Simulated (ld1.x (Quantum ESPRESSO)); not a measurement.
# Run report: Ta, pseudopotential generation

System: tantalum (Ta, Z = 73), core [Xe] 4f14, reference valence 5d3 6s2 6p0, valence charge 5.
Method: PAW potential, LDA (PZ), fully relativistic, made with ld1.x (Quantum ESPRESSO) 7.5.

### The input
```
 &input
   title='Ta', zed=73., rel=2, dft='PZ', iswitch=3,
   config='[Xe] 4f14 5d3 6s2 6p0', rel_dist='average',
   nld=5, rlderiv=4.70, eminld=-2.0, emaxld=5.0, deld=0.02
 /
 &inputp
   pseudotype=3, lpaw=.true., tm=.true., lloc=-1, rcloc=0.55,
   nlcc=.true., new_core_ps=.true.,
   which_augfun='PSQ', rmatch_augfun=0.35,
   file_pseudopw='Ta.UPF', file_wfcaegen='ae.wfc', file_wfcncgen='nc.wfc', file_beta='beta', file_chi='chi', file_wfcusgen='us.wfc'
 /
6
6S  1  0   2.00   0.00  2.00  2.65  0.0
6S  1  0   0.00   1.50  2.00  2.65  0.0
6P  2  1   0.00   0.00  3.25  4.35  0.0
6P  2  1   0.00   0.25  3.25  4.35  0.0
5D  3  2   3.00   0.00  0.45  0.55  0.0
5D  3  2   0.00   0.25  0.45  0.55  0.0
 &test
   configts(1)='5d3 6s2 6p0'
 /
```

Launched with:
```bash
ld1.x < Ta.in > Ta.out
```

### Log
```
     Program LD1 v.7.5
     --------------------------- All-electron run ----------------------------

     Ta
     dirac relativistic calculation

     atomic number is 73.00
     dft =PZ   lsd =0 sic =0 latt =0  beta=0.20 tr2=1.0E-14
     Exchange-correlation= PZ
                           (   1   1   0   0   0   0   0)
     mesh =1273 r(mesh) = 100.43799 a.u. xmin = -7.00 dx = 0.01250
     1 Ry =  13.60569312 eV, c = 137.03599908

     n l j   nl                  e(Ry)          e(Ha)          e(eV)
     Spin orbit split results
     1 0 0.5 1S 1( 2.00)     -4940.7455     -2470.3728    -67222.2677
     2 0 0.5 2S 1( 2.00)      -848.3984      -424.1992    -11543.0477
     2 1 0.5 2P 1( 2.00)      -811.0194      -405.5097    -11034.4810
     2 1 1.5 2P 1( 4.00)      -717.7562      -358.8781     -9765.5702
     3 0 0.5 3S 1( 2.00)      -194.3028       -97.1514     -2643.6237
     3 1 0.5 3P 1( 2.00)      -177.6663       -88.8332     -2417.2737
     3 1 1.5 3P 1( 4.00)      -157.5940       -78.7970     -2144.1752
     4 0 0.5 4S 1( 2.00)       -39.5636       -19.7818      -538.2900
     4 1 0.5 4P 1( 2.00)       -32.7092       -16.3546      -445.0307
     4 1 1.5 4P 1( 4.00)       -28.0701       -14.0350      -381.9129
     3 2 1.5 3D 1( 4.00)      -129.4268       -64.7134     -1760.9410
     3 2 2.5 3D 1( 6.00)      -125.0513       -62.5257     -1701.4100
     5 0 0.5 5S 1( 2.00)        -5.3668        -2.6834       -73.0196
     5 1 0.5 5P 1( 2.00)        -3.3746        -1.6873       -45.9135
     5 1 1.5 5P 1( 4.00)        -2.7250        -1.3625       -37.0756
     4 2 1.5 4D 1( 4.00)       -16.7910        -8.3955      -228.4533
     4 2 2.5 4D 1( 6.00)       -15.9388        -7.9694      -216.8586
     4 3 2.5 4F 1( 6.00)        -1.9083        -0.9541       -25.9632
     4 3 3.5 4F 1( 8.00)        -1.7623        -0.8812       -23.9774
     5 2 1.5 5D 1( 1.20)        -0.3051        -0.1525        -4.1505
     5 2 2.5 5D 1( 1.80)        -0.2616        -0.1308        -3.5598
     6 0 0.5 6S 1( 2.00)        -0.4132        -0.2066        -5.6223
     6 1 0.5 6P 1( 0.00)        -0.1342        -0.0671        -1.8260
     6 1 1.5 6P 1( 0.00)        -0.1001        -0.0501        -1.3624
     Averaged results
     1 0     1S 1( 2.00)     -4940.7455     -2470.3728    -67222.2677
     2 0     2S 1( 2.00)      -848.3984      -424.1992    -11543.0477
     2 1     2P 1( 6.00)      -748.8439      -374.4220    -10188.5405
     3 0     3S 1( 2.00)      -194.3028       -97.1514     -2643.6237
     3 1     3P 1( 6.00)      -164.2848       -82.1424     -2235.2081
     4 0     4S 1( 2.00)       -39.5636       -19.7818      -538.2900
     4 1     4P 1( 6.00)       -29.6164       -14.8082      -402.9522
     3 2     3D 1(10.00)      -126.8015       -63.4008     -1725.2224
     5 0     5S 1( 2.00)        -5.3668        -2.6834       -73.0196
     5 1     5P 1( 6.00)        -2.9415        -1.4708       -40.0216
     4 2     4D 1(10.00)       -16.2797        -8.1398      -221.4965
     4 3     4F 1(14.00)        -1.8249        -0.9124       -24.8285
     5 2     5D 1( 3.00)        -0.2790        -0.1395        -3.7960
     6 0     6S 1( 2.00)        -0.4132        -0.2066        -5.6223
     6 1     6P 1( 0.00)        -0.1115        -0.0557        -1.5170

     final scf error:  7.4E-15 reached in  25 iterations

     Etot =  -31233.308355 Ry,  -15616.654178 Ha, -424950.808698 eV

     Ekin =   35060.685721 Ry,   17530.342860 Ha,  477024.930601 eV
     Encl =  -77924.053749 Ry,  -38962.026874 Ha,-1060210.762204 eV
     Eh   =   12246.086222 Ry,    6123.043111 Ha,  166616.491092 eV
     Exc  =    -616.026549 Ry,    -308.013275 Ha,   -8381.468188 eV

     normalization and overlap integrals

     s(1S/1S) =  1.000000  <r> =   0.0187  <r2> =    0.0005  r(max) =   0.0116
     s(2S/2S) =  1.000000  <r> =   0.0784  <r2> =    0.0073  r(max) =   0.0670
     s(2P/2P) =  1.000000  <r> =   0.0649  <r2> =    0.0052  r(max) =   0.0503
     s(2P/2P) =  1.000000  <r> =   0.0727  <r2> =    0.0064  r(max) =   0.0570
     s(3S/3S) =  1.000000  <r> =   0.2045  <r2> =    0.0479  r(max) =   0.1891
     s(3P/3P) =  1.000000  <r> =   0.1944  <r2> =    0.0440  r(max) =   0.1776
     s(3P/3P) =  1.000000  <r> =   0.2090  <r2> =    0.0507  r(max) =   0.1915
     s(4S/4S) =  1.000000  <r> =   0.4589  <r2> =    0.2381  r(max) =   0.4315
     s(4P/4P) =  1.000000  <r> =   0.4645  <r2> =    0.2460  r(max) =   0.4315
     s(4P/4P) =  1.000000  <r> =   0.4979  <r2> =    0.2823  r(max) =   0.4593
     s(3D/3D) =  1.000000  <r> =   0.1830  <r2> =    0.0393  r(max) =   0.1491
     s(3D/3D) =  1.000000  <r> =   0.1875  <r2> =    0.0412  r(max) =   0.1529
     s(5S/5S) =  1.000000  <r> =   1.1004  <r2> =    1.3628  r(max) =   0.9847
     s(5P/5P) =  1.000000  <r> =   1.2197  <r2> =    1.6901  r(max) =   1.0613
     s(5P/5P) =  1.000000  <r> =   1.3285  <r2> =    2.0078  r(max) =   1.1440
     s(4D/4D) =  1.000000  <r> =   0.5167  <r2> =    0.3099  r(max) =   0.4536
     s(4D/4D) =  1.000000  <r> =   0.5282  <r2> =    0.3238  r(max) =   0.4651
     s(4F/4F) =  1.000000  <r> =   0.6339  <r2> =    0.5114  r(max) =   0.4369
     s(4F/4F) =  1.000000  <r> =   0.6449  <r2> =    0.5308  r(max) =   0.4424
     s(5D/5D) =  1.000000  <r> =   2.1852  <r2> =    5.8834  r(max) =   1.5637
     s(5D/5D) =  1.000000  <r> =   2.2955  <r2> =    6.5271  r(max) =   1.6234
     s(6S/6S) =  1.000000  <r> =   3.2798  <r2> =   12.2787  r(max) =   2.7443
     s(6P/6P) =  1.000000  <r> =   4.4953  <r2> =   23.5442  r(max) =   3.6130
     s(6P/6P) =  1.000000  <r> =   4.9907  <r2> =   29.0660  r(max) =   3.9930

     ------------------------ End of All-electron run ------------------------

     --------------------- Generating PAW atomic setup --------------------

      Generating local potential from pseudized AE potential:
      Matching radius rcloc =   0.5500

      Local pseudo, rcloc= 0.554 Estimated cut-off energy=    79.95 Ry

      Computing core charge for nlcc:

       r > 1.75 : true rho core
      Core charge pseudized with two Bessel functions
      Integrated core pseudo-charge :  13.72

     Fully relativistic calculation: |psi|^2

     Wfc 6S LC norm =  0.99995519 SC norm =  0.00004442 missing  0.00000039
     Speed at rcutus      0.498 a.u.,  v/c =  0.003631,  (v/c)^2 =  0.00001319

     Wfc 6P LC norm =  0.99997748 SC norm =  0.00002243 missing  0.00000009
     Speed at rcutus      0.234 a.u.,  v/c =  0.001706,  (v/c)^2 =  0.00000291

     Wfc 6P LC norm =  0.99998181 SC norm =  0.00001680 missing  0.00000139
     Speed at rcutus      0.248 a.u.,  v/c =  0.001809,  (v/c)^2 =  0.00000327

     Wfc 5D LC norm =  0.99989186 SC norm =  0.00010813 missing  0.00000001
     Speed at rcutus      0.994 a.u.,  v/c =  0.007251,  (v/c)^2 =  0.00005258

     Wfc 5D LC norm =  0.99990134 SC norm =  0.00009841 missing  0.00000025
     Speed at rcutus      1.079 a.u.,  v/c =  0.007872,  (v/c)^2 =  0.00006197
      Wfc-us  6S rcutus= 2.677  Estimated cut-off energy=     6.13 Ry
      Wfc-us  6S rcutus= 2.677  Estimated cut-off energy=     9.60 Ry
      Wfc-us  6P rcutus= 4.304  Estimated cut-off energy=     4.17 Ry
      Wfc-us  6P rcutus= 4.304  Estimated cut-off energy=     4.09 Ry
      Wfc-us  6P rcutus= 4.304  Estimated cut-off energy=     5.50 Ry
      Wfc-us  6P rcutus= 4.304  Estimated cut-off energy=     4.98 Ry
      Wfc-us  5D rcutus= 0.554  Estimated cut-off energy=   431.44 Ry
      l=   2 integral=    0.000002974 r(ikk)     0.627846580

 %%%%%%%%%%%%%%%%%%%%%%%%%%%%%%%%%%%%%%%%%%%%%%%%%%%%%%%%%%%%%%%%%%%%%%%%%%%%%%
     Error in routine compute_chi (1):
     chi too large beyond r_c
 %%%%%%%%%%%%%%%%%%%%%%%%%%%%%%%%%%%%%%%%%%%%%%%%%%%%%%%%%%%%%%%%%%%%%%%%%%%%%%

     stopping ...
```

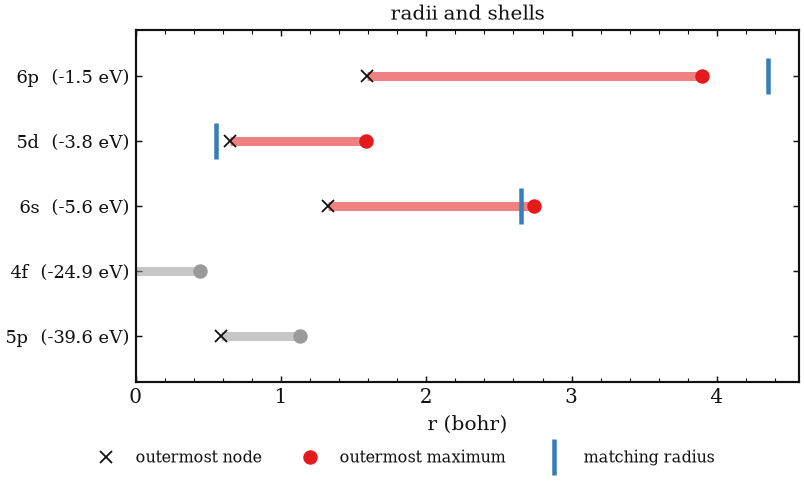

*Outer shells of the all-electron reference atom: each bar runs from the outermost node (or the nucleus) to the outermost maximum of u(r); the tick is the radius chosen for the pseudo-wave. Shells without a tick have no pseudo-wave of their own. Levels, nodes and maxima are from ld1.x, scalar-relativistic.*

- Radii against the shells: 6s: 2.65 bohr, between node and maximum; 5d: 0.55 bohr, inside the outermost node; 6p: 4.35 bohr, outside the maximum.

### Outcome

```tsv
quantity	value
outcome	ended with an error
hardware	1 CPU thread, shared host
wall time	0.58 s
```

### Diagnosis

The generator stopped with the message “compute_chi: chi too large beyond r_c”. In words: the function χ = (ε − T − V_loc)φ does not vanish beyond the cutoff radius. The 5d radius (0.550 bohr) lies inside the outermost all-electron node (0.649 bohr).
